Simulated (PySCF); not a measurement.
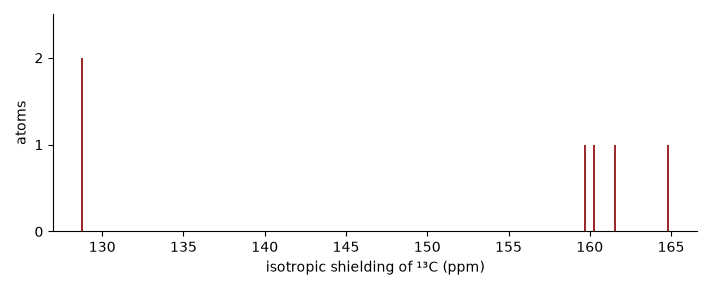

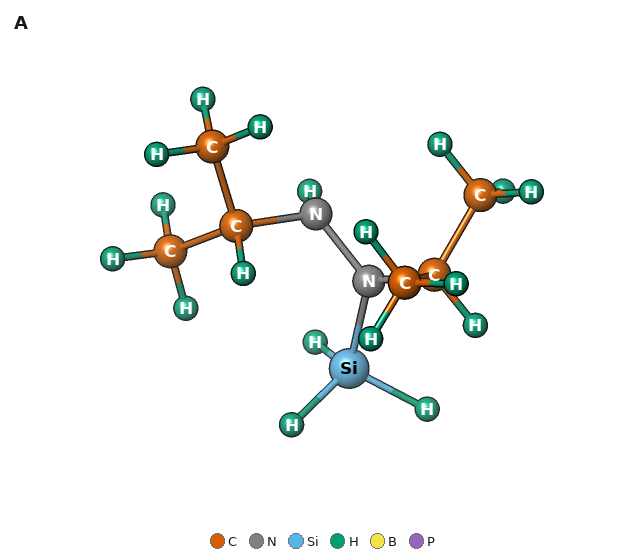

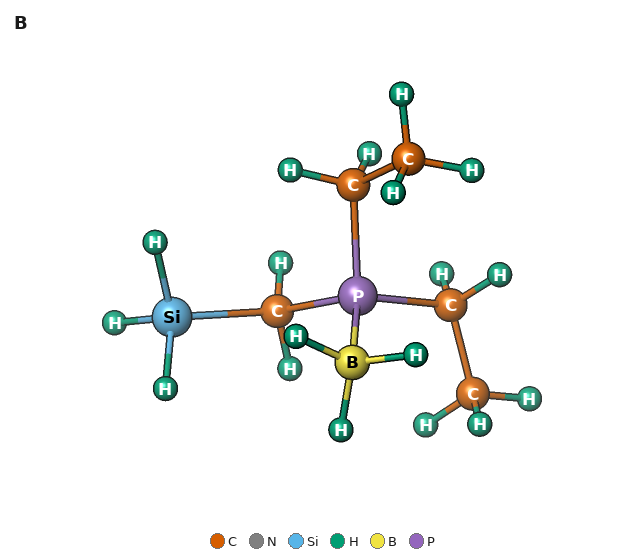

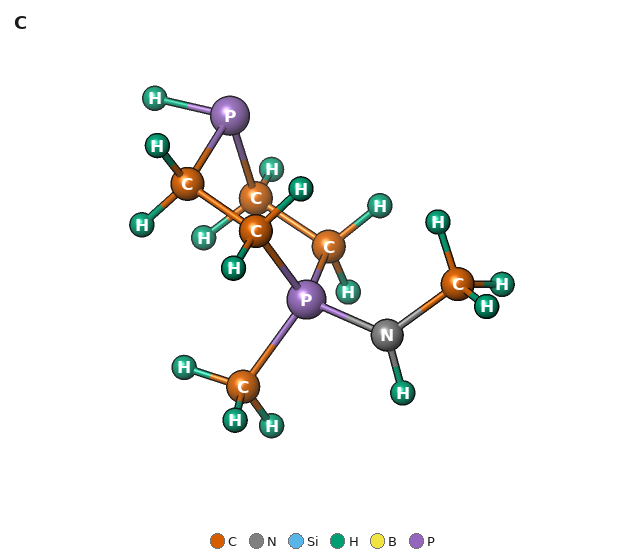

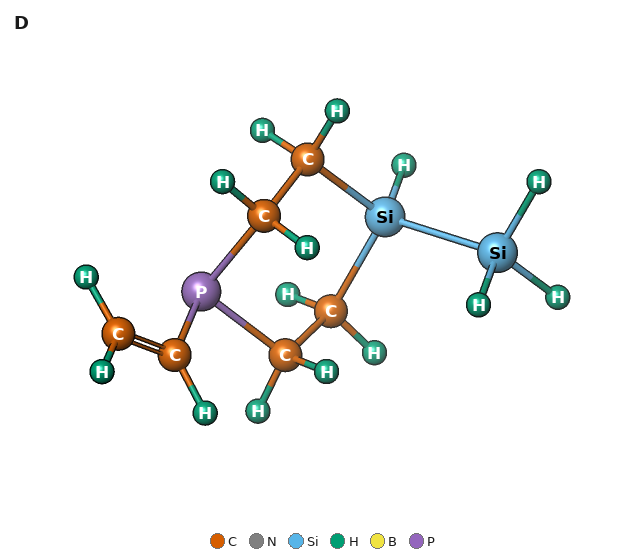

The sticks are computed shieldings of one of the molecules, for one fixed geometry (GFN2-xTB) with near-equal lines merged to their mean. Low shielding means a high chemical shift. Method: GIAO PBE0/pcSseg-1 NMR shielding, non-relativistic, gas phase (PySCF 2.14.0).

### Match the spectrum to a structure.

A, `CC(C)NN([SiH3])C(C)C`. Its 6 C atoms give lines at 128.8 (2 atoms), 159.7, 160.2, 161.6, 164.8 ppm.

The geometry is semi-empirical. Around B, P, Si such bond lengths and angles can be off by a tenth of an ångström or more and by several degrees, and values that hang on the shape move with them.

Time and hardware: 4 timed runs behind this (PBE0/pcSseg-1 NMR shielding; inputs of 24 to 27 atoms) took 2.6 to 3.6 min of wall time each, on one thread (processor not recorded).
